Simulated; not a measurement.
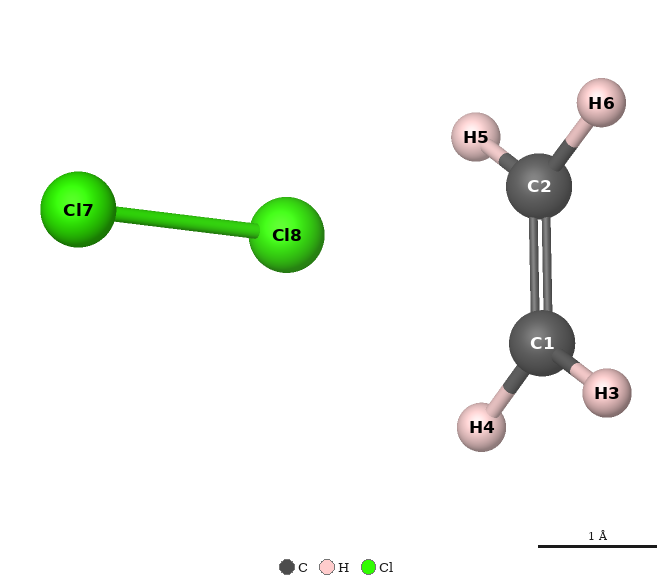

The atoms are numbered. Computed geometry: PBE-D4/def2-SVP optimisation. No frequency run is at hand to confirm it as a minimum.

List the bonds and their lengths.

```tsv
bond	length (Å)	order
C1–C2	1.355	double
C1–H3	1.102	single
C1–H4	1.102	single
C2–H5	1.101	single
C2–H6	1.101	single
Cl7–Cl8	2.138	single
```

Timing: the run behind this (8 atoms in its input) took 14 s on 4 threads (processor not recorded). The program was a development build.
